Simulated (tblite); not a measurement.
```xyz
26
charge 0, multiplicity 1
C     2.4656   -2.0374    0.8563
C     2.1761   -0.9602    0.4121
C     1.8849    0.3072   -0.1236
C     2.8024    1.1687   -0.7962
C     2.0907    2.2718   -1.1371
O     0.8110    2.1601   -0.7311
C     0.6789    0.9684   -0.1164
C    -0.6511    0.5924    0.4532
C    -0.5200    0.4639    1.9752
C    -1.1831   -0.7022   -0.1982
C    -2.5956   -1.0239    0.2836
C    -1.1812   -0.5771   -1.7212
H     2.7041   -2.9795    1.2503
H     3.8376    0.9715   -0.9853
H     2.3657    3.1717   -1.6502
H    -1.3418    1.4106    0.2211
H     0.1069   -0.3893    2.2237
H    -0.0609    1.3599    2.3876
H    -1.4930    0.3374    2.4401
H    -0.5133   -1.5210    0.0852
H    -3.2658   -0.1912    0.0783
H    -2.6152   -1.2330    1.3490
H    -2.9742   -1.9012   -0.2360
H    -1.5714   -1.4862   -2.1731
H    -1.8039    0.2581   -2.0356
H    -0.1743   -0.4170   -2.0985
```

What structure does this define?

The molecule is C₁₁H₁₄O. SMILES: `C#Cc1ccoc1[C@H](C)C(C)C`. Independent rings (smallest set): 1 of 5 members, 1 of them aromatic. Among its groups: alkyne. This geometry has C1 symmetry. Coordination: 2 C linear; 4 C trigonal planar; 1 O bent; 5 C tetrahedral.

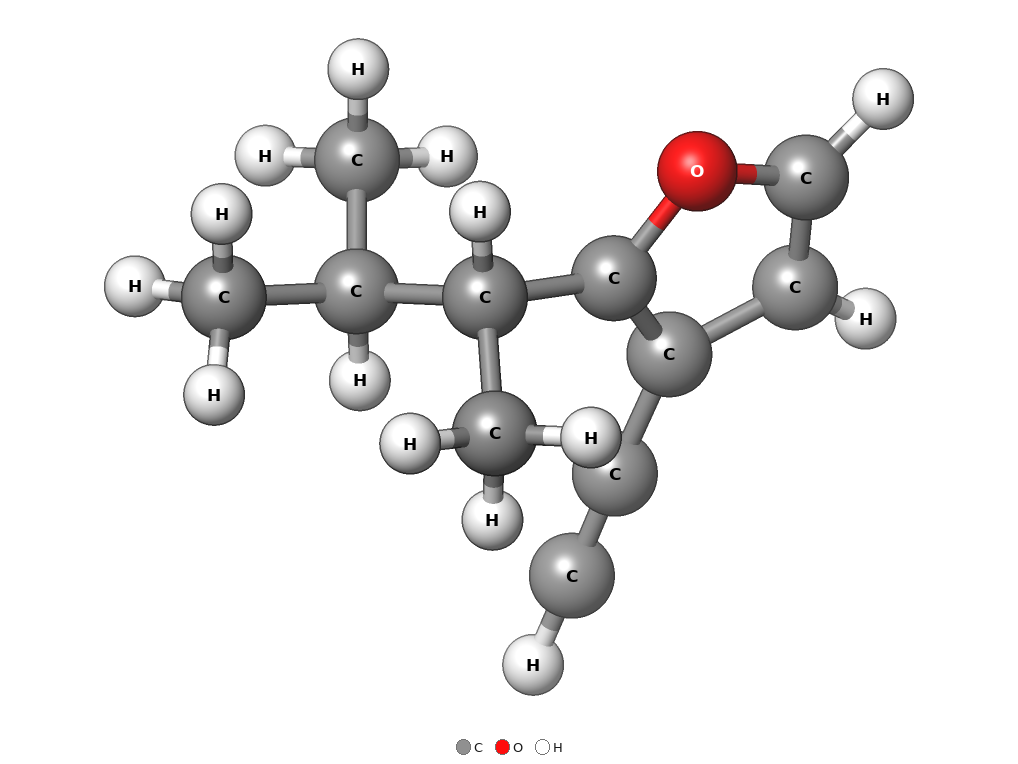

Source: calculation with tblite.

Timing: the GFN2-xTB harmonic vibrations run behind this (26 atoms in its input) needed 0.98 s of wall time on 2 threads of AMD EPYC 9R45, with a peak memory of 0.19 GiB. The host was shared, so the time is rough.
